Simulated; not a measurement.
Run report: C3H5FSe, geometry relaxation (part 1 of 2)

The run: geometry relaxation of C3H5FSe, SMILES CC=C(F)[SeH]. Method and program: RKS PBE-D4/def2-SVP.

Figures and captions count atoms from 1; the log counts them from 0 in places.

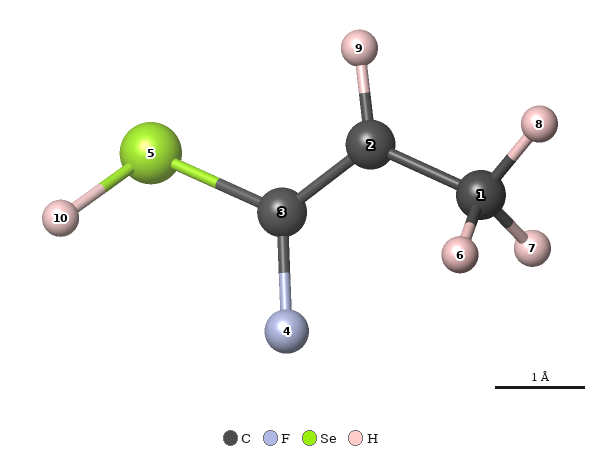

Fig. 1: The structure as given in the input (ball-and-stick view, seen at a tilt; atoms are numbered from 1 in the order of the input). Bond lengths as drawn: C–C 1.35 to 1.50 Å, C–F 1.35 Å, C–H 1.10 to 1.11 Å, C–Se 1.91 Å and H–Se 1.49 Å.

## Key numbers

| quantity | value |
| --- | --- |
| outcome | converged |
| total energy | −71229.4120 eV |
| mean-field energy | −71229.2092 eV |
| largest force (length of the vector) at the end | 0.003 eV/Å |
| hardware | 1 thread of Intel Xeon @ 2.50GHz (Skylake/Cascade Lake), 160 GiB of memory available, shared host |
| wall time | 1.8 min |
| peak memory | 0.17 GiB |

## The input
```yaml
crystal:
  periodic: [false, false, false]
  atoms:
    - { symbol: C, position_ang: [-0.738654, -1.393535, 0.164421] }
    - { symbol: C, position_ang: [-0.173832, -0.054574, 0.55352] }
    - { symbol: C, position_ang: [0.596027, 0.686403, -0.267029] }
    - { symbol: F, position_ang: [0.851357, 0.272935, -1.52681] }
    - { symbol: Se, position_ang: [1.525521, 2.270886, 0.267316] }
    - { symbol: H, position_ang: [-1.34098, -1.328231, -0.766137] }
    - { symbol: H, position_ang: [0.064695, -2.135719, -0.032114] }
    - { symbol: H, position_ang: [-1.388036, -1.801978, 0.960955] }
    - { symbol: H, position_ang: [-0.380486, 0.360964, 1.55093] }
    - { symbol: H, position_ang: [1.067588, 3.07175, -0.902052] }
basis:
  gaussian: { orbitals: def2-SVP }
hamiltonian:
  xc: pbe
  dispersion: d4
output:
  forces: true
relax:
  f_tol: 0.003
  max_steps: 120
```

Launched with:
```bash
dft run input.yaml --threads 1 --pin off --max-ram 2560MiB --backend cpu --events-out ev --progress --plain --runs-dir out
```

## Log
```
The last accepted step is kept in [file] (removed where the run ends without a failure and the disk answers)
Engine: dft, x86_64-unknown-linux-gnu
Functional definition: PBE
  parameter kappa = 0.804
  parameter beta = 0.06672455060314922
  exchange = pbe_x(kappa = kappa, mu = beta*pi^2/3)
  correlation = pbe_c(beta = beta)
1258 factors; their error is unknown
mean field evaluation 1: about -71219.6860 eV, gradient 6.1e1 eV
mean field evaluation 2: about -71187.9615 eV, gradient 1.2e2 eV
mean field evaluation 4: about -71228.9939 eV, gradient 1.1e1 eV
mean field evaluation 8: about -71229.3081 eV, gradient 1.8e-1 eV
mean field evaluation 16: about -71229.1591 eV, gradient 2.7e-3 eV
mean field -71229.15906407 eV, -2617.6233147466 hartree, gradient 3.7e-5 eV, S^2 0.000000; 0 other end points of the search recorded, 0 dependent functions left out
the calculation of the forces begins
reference -71229.15909467 eV, -2617.6233158711 hartree; 33, 33 occupied and 80, 80 virtual orbitals, 1258 factors
relax step   1: F+E_penalty+E_count = -71229.36237098 eV  Δ(F+E_penalty+E_count) = +0.000e0 eV  max|allowed force component| = 1.390e-2 eV/Å  Δτ_max = 0.0000 Å  (30 SCF iters, accepted)
these checks for a lower state are left out or cut short: starts, cluster_reference, orbital_swaps, neighbouring_geometries, increment
1258 factors; their error is unknown
mean field -71229.15911221 eV, -2617.6233165155 hartree, gradient 2.2e-5 eV, S^2 0.000000; 0 other end points of the search recorded, 0 dependent functions left out
[... from here on the field's lines of each further geometry are left out, up to the last ...]
relax step   2: F+E_penalty+E_count = -71229.36242526 eV  Δ(F+E_penalty+E_count) = -5.428e-5 eV  max|allowed force component| = 8.709e-3 eV/Å  Δτ_max = 0.0040 Å  (24 SCF iters, accepted)
relax step   3: F+E_penalty+E_count = -71229.36294145 eV  Δ(F+E_penalty+E_count) = -5.162e-4 eV  max|allowed force component| = 7.244e-2 eV/Å  Δτ_max = 0.0460 Å  (31 SCF iters, accepted)
relax step   4: F+E_penalty+E_count = -71229.36022478 eV  Δ(F+E_penalty+E_count) = +2.717e-3 eV  max|allowed force component| = 2.773e-1 eV/Å  Δτ_max = 0.1143 Å  (30 SCF iters, rejected (line search))
relax step   5: F+E_penalty+E_count = -71229.36492080 eV  Δ(F+E_penalty+E_count) = -1.979e-3 eV  max|allowed force component| = 8.768e-2 eV/Å  Δτ_max = 0.0571 Å  (31 SCF iters, accepted)
relax step   6: F+E_penalty+E_count = -71229.36674985 eV  Δ(F+E_penalty+E_count) = -1.829e-3 eV  max|allowed force component| = 1.475e-1 eV/Å  Δτ_max = 0.0567 Å  (31 SCF iters, accepted)
relax step   7: F+E_penalty+E_count = -71229.36926066 eV  Δ(F+E_penalty+E_count) = -2.511e-3 eV  max|allowed force component| = 3.233e-1 eV/Å  Δτ_max = 0.1044 Å  (30 SCF iters, accepted)
relax step   8: F+E_penalty+E_count = -71229.37550537 eV  Δ(F+E_penalty+E_count) = -6.245e-3 eV  max|allowed force component| = 2.966e-1 eV/Å  Δτ_max = 0.0830 Å  (31 SCF iters, accepted)
relax step   9: F+E_penalty+E_count = -71229.39421130 eV  Δ(F+E_penalty+E_count) = -1.871e-2 eV  max|allowed force component| = 2.229e-1 eV/Å  Δτ_max = 0.2000 Å  (37 SCF iters, accepted)
relax step  10: F+E_penalty+E_count = -71229.40473945 eV  Δ(F+E_penalty+E_count) = -1.053e-2 eV  max|allowed force component| = 1.199e-1 eV/Å  Δτ_max = 0.1610 Å  (30 SCF iters, accepted)
relax step  11: F+E_penalty+E_count = -71229.40715812 eV  Δ(F+E_penalty+E_count) = -2.419e-3 eV  max|allowed force component| = 1.164e-1 eV/Å  Δτ_max = 0.0294 Å  (32 SCF iters, accepted)
relax step  12: F+E_penalty+E_count = -71229.38766208 eV  Δ(F+E_penalty+E_count) = +1.950e-2 eV  max|allowed force component| = 5.722e-1 eV/Å  Δτ_max = 0.1951 Å  (37 SCF iters, rejected (line search))
relax step  13: F+E_penalty+E_count = -71229.41044299 eV  Δ(F+E_penalty+E_count) = -3.285e-3 eV  max|allowed force component| = 2.339e-1 eV/Å  Δτ_max = 0.0972 Å  (31 SCF iters, accepted)
relax step  14: F+E_penalty+E_count = -71229.41183334 eV  Δ(F+E_penalty+E_count) = -1.390e-3 eV  max|allowed force component| = 3.895e-2 eV/Å  Δτ_max = 0.0215 Å  (32 SCF iters, accepted)
relax step  15: F+E_penalty+E_count = -71229.41192349 eV  Δ(F+E_penalty+E_count) = -9.015e-5 eV  max|allowed force component| = 1.920e-2 eV/Å  Δτ_max = 0.0106 Å  (33 SCF iters, accepted)
relax step  16: F+E_penalty+E_count = -71229.41198510 eV  Δ(F+E_penalty+E_count) = -6.161e-5 eV  max|allowed force component| = 5.823e-3 eV/Å  Δτ_max = 0.0044 Å  (34 SCF iters, accepted)
relax step  17: F+E_penalty+E_count = -71229.41198762 eV  Δ(F+E_penalty+E_count) = -2.522e-6 eV  max|allowed force component| = 4.091e-3 eV/Å  Δτ_max = 0.0035 Å  (24 SCF iters, accepted)
the calculation of the forces begins
reference -71229.20920711 eV, -2617.6251574691 hartree; 33, 33 occupied and 80, 80 virtual orbitals, 1258 factors
relax step  18: F+E_penalty+E_count = -71229.41199149 eV  Δ(F+E_penalty+E_count) = -3.870e-6 eV  max|allowed force component| = 2.652e-3 eV/Å  Δτ_max = 0.0020 Å  (23 SCF iters, accepted)
```

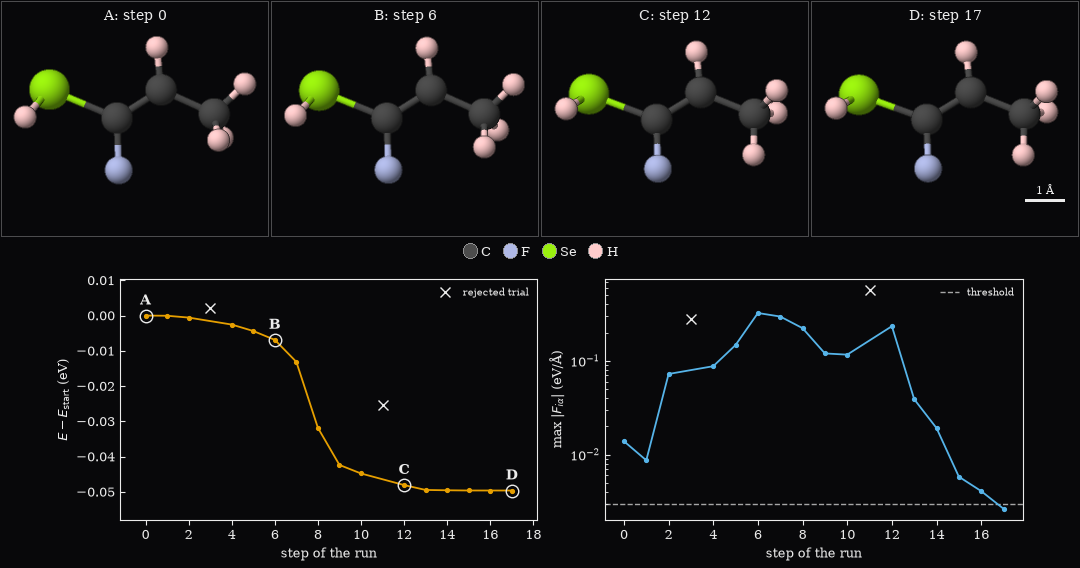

Fig. 2: Frames of the relaxation (ball-and-stick view, seen on its broad side) above the curves, on which the letters mark them (the first geometry is step 0 here and step 1 in the log).

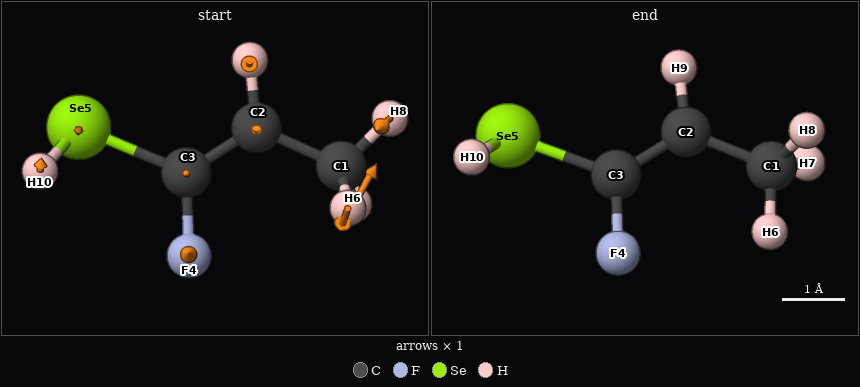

Fig. 3: Before (left) and after (right) the relaxation, at one scale (ball-and-stick view, seen on its broad side). The orange arrows give the displacements, at true length. The atom that moves furthest after the best rigid fit is H7 (0.77 Å). By element the largest moves are H 0.77 Å, F 0.48 Å, C 0.17 Å, Se 0.15 Å. Distances before and after: C1–C2 1.504 → 1.498 Å, C1–H6 1.110 → 1.106 Å. The energy falls by 0.050 eV in 17 geometry steps. Largest force component: 0.014 eV/Å at the start, 0.0027 eV/Å at the end. The line search rejected the trial steps at points 3, 11 (counted from 0) and went back. (Atoms are counted from 1 in the order of the input.)

```
1258 factors; their error is unknown
mean field -71229.20917625 eV, -2617.6251563351 hartree, gradient 2.4e-5 eV, S^2 0.000000; 1 other end points of the search recorded, 0 dependent functions left out
the calculation of the forces begins
reference -71229.20920711 eV, -2617.6251574691 hartree; 33, 33 occupied and 80, 80 virtual orbitals, 1258 factors
Total energy: -71229.41202235 eV, -2617.6326107917 hartree
Atom 0 at    -0.712885    -1.410367     0.173996 Å, force    -0.000860     0.000336    -0.000092 eV/Å
Atom 1 at    -0.016792    -0.137498     0.547077 Å, force    -0.000639    -0.001372     0.001172 eV/Å
Atom 2 at     0.523805     0.720847    -0.340407 Å, force     0.002652    -0.000807    -0.000537 eV/Å
Atom 3 at     0.420030     0.514210    -1.670389 Å, force    -0.000572     0.000872     0.001106 eV/Å
Atom 4 at     1.614231     2.215929     0.151608 Å, force    -0.001570     0.000341    -0.001454 eV/Å
Atom 5 at    -0.717288    -1.564351    -0.921340 Å, force     0.000014    -0.000548     0.000545 eV/Å
Atom 6 at    -0.222184    -2.287502     0.648104 Å, force    -0.000099     0.000061    -0.000419 eV/Å
Atom 7 at    -1.765911    -1.409632     0.528743 Å, force     0.000508    -0.000024    -0.000378 eV/Å
Atom 8 at     0.071794     0.131280     1.610987 Å, force    -0.000087     0.000885    -0.000722 eV/Å
Atom 9 at     0.888400     3.175984    -0.725380 Å, force     0.000653     0.000256     0.000780 eV/Å
Dipole moment:    -0.142835    -0.049999     0.139955 e Å
```

## Trajectory as extended XYZ (Å, eV, eV/Å), 18 frames, from step=1 to step=18
```
10
Properties=species:S:1:pos:R:3:forces:R:3 step=1 energy=-71229.36237
C    -0.7387   -1.3935    0.1644    0.0013   0.0059  -0.0025
C    -0.1738   -0.0546    0.5535   -0.0101  -0.0139   0.0002
C     0.5960    0.6864   -0.2670    0.0031   0.0081  -0.0087
F     0.8514    0.2729   -1.5268   -0.0030  -0.0015   0.0019
Se    1.5255    2.2709    0.2673    0.0030   0.0045   0.0017
H    -1.3410   -1.3282   -0.7661    0.0074   0.0015   0.0026
H     0.0647   -2.1357   -0.0321   -0.0018  -0.0018   0.0024
H    -1.3880   -1.8020    0.9610   -0.0020   0.0007   0.0008
H    -0.3805    0.3610    1.5509    0.0036   0.0002  -0.0003
H     1.0676    3.0718   -0.9021   -0.0014  -0.0036   0.0019
10
Properties=species:S:1:pos:R:3:forces:R:3 step=2 energy=-71229.36242
C    -0.7384   -1.3935    0.1645   -0.0024   0.0047  -0.0018
C    -0.1733   -0.0548    0.5535   -0.0011  -0.0087   0.0003
C     0.5958    0.6867   -0.2674   -0.0028   0.0028  -0.0018
F     0.8489    0.2743   -1.5279   -0.0003   0.0008   0.0016
Se    1.5259    2.2708    0.2674    0.0008   0.0008  -0.0030
H    -1.3375   -1.3282   -0.7680    0.0047  -0.0003   0.0000
H     0.0644   -2.1371   -0.0287   -0.0002  -0.0018   0.0034
H    -1.3908   -1.8001    0.9596   -0.0018   0.0008  -0.0008
H    -0.3781    0.3600    1.5516    0.0031  -0.0003   0.0007
H     1.0664    3.0709   -0.9017    0.0000   0.0010   0.0015
10
Properties=species:S:1:pos:R:3:forces:R:3 step=3 energy=-71229.36294
C    -0.7363   -1.3933    0.1654   -0.0430  -0.0311   0.0001
C    -0.1655   -0.0592    0.5551    0.0724   0.0544   0.0014
C     0.5924    0.6898   -0.2712   -0.0507  -0.0512   0.0528
F     0.8219    0.2886   -1.5399    0.0178   0.0262   0.0052
Se    1.5287    2.2704    0.2664   -0.0136  -0.0320  -0.0370
H    -1.2972   -1.3278   -0.7902   -0.0026  -0.0204   0.0011
H     0.0595   -2.1548    0.0114   -0.0088   0.0145   0.0177
H    -1.4246   -1.7780    0.9428    0.0200   0.0120  -0.0393
H    -0.3493    0.3467    1.5611    0.0003  -0.0081   0.0017
H     1.0535    3.0664   -0.8979    0.0082   0.0357  -0.0038
```
